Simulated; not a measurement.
**GeH₂OS: density, localisation and related maps**

```yaml
atoms:
  - { symbol: O, position_ang: [-1.3430, -1.0035, 0.4030] }
  - { symbol: Ge, position_ang: [-0.9093, 0.6374, -0.1660] }
  - { symbol: S, position_ang: [1.3423, 0.3397, -0.2083] }
  - { symbol: H, position_ang: [-0.6395, -1.6410, 0.5673] }
  - { symbol: H, position_ang: [1.5995, 1.5938, -0.6374] }
```

Level of theory: RKS r2SCANh/def2-SVPD.

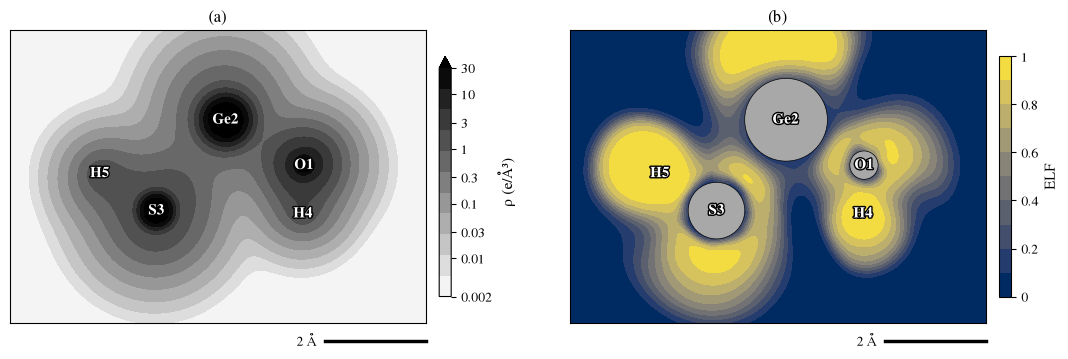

Figure 1. (a) electron density; (b) ELF on the molecular plane. Grey discs cover the atomic cores in the ELF map.

Describe what can be read from this map.

Answer.
- The section cuts through O, Ge, S and H sites.
- Ge–O (1.79 Å): ρ is about 0.91 e/Å³ halfway; the ELF peaks at about 0.85 in the valence shell of O, 0.6 Å from its nucleus, and is about 0.30 at the midpoint.
- Ge–S (2.27 Å): the density is about 0.64 e/Å³ at the midpoint; the ELF peaks at about 0.90 in the valence shell of S, 0.9 Å from its nucleus, and is about 0.70 at the midpoint.
- O–H (0.96 Å): ρ is about 3.7 e/Å³ halfway; the ELF climbs to about 1 towards the hydrogen, as it does in any bond to H: an ordinary covalent bond to hydrogen.
- S–H (1.35 Å): ρ at the midpoint is about 1.4 e/Å³; the ELF climbs to about 1 towards the hydrogen.
- The ELF also peaks beside S3 and O1, away from the bonds: lone-pair regions.

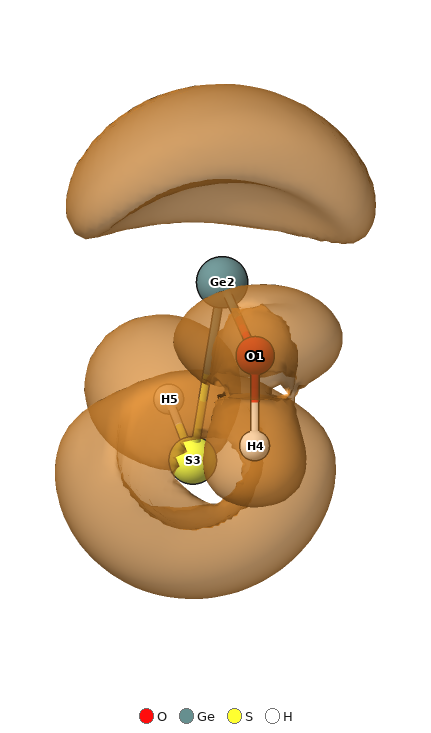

Figure 2. Isosurface of the electron localisation function at 0.8 (orange), seen at an oblique angle. Core shells and regions of very low density are left out.

Identify the bonds, lone pairs and shells in this picture.

Answer. The surface consists of one region around a hydrogen nucleus, one lobe on Ge, pointing away from the bonds (lone pairs), one region wrapped around S (its valence shell) and one joined region spread over several atoms (H, O), in which their bonds and any lone pairs are merged.

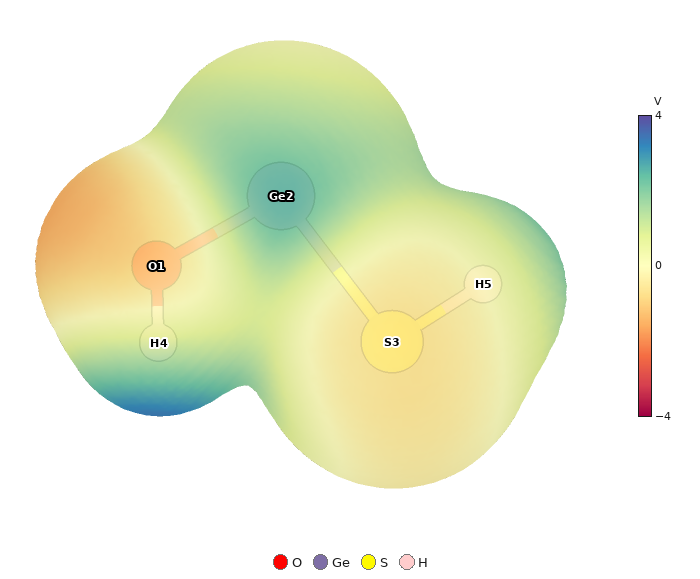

Figure 3. The molecular electrostatic potential painted on the density surface at 0.004 e/bohr³, seen at a tilt; red is negative and blue positive.

Describe the electrostatic potential map.

Answer. The most negative region (about −1.5 V, or −35 kcal/mol for a unit charge) lies over O1, the most positive (about +3.2 V, or +74 kcal/mol for a unit charge) over H4. O1 is a likely acceptor of a hydrogen bond.

Cost: the r2SCANh/def2-SVPD relaxation behind this (5 atoms in its input) needed 24 s of wall time on 2 threads of Arm Neoverse V2, with a peak memory of 0.24 GiB. The command was `dft run input.yaml --threads 2 --pin off --max-ram 3072MiB --backend cpu --events-out ev --progress --plain --runs-dir out`. The host was shared, so the time is rough. The program was a development build.
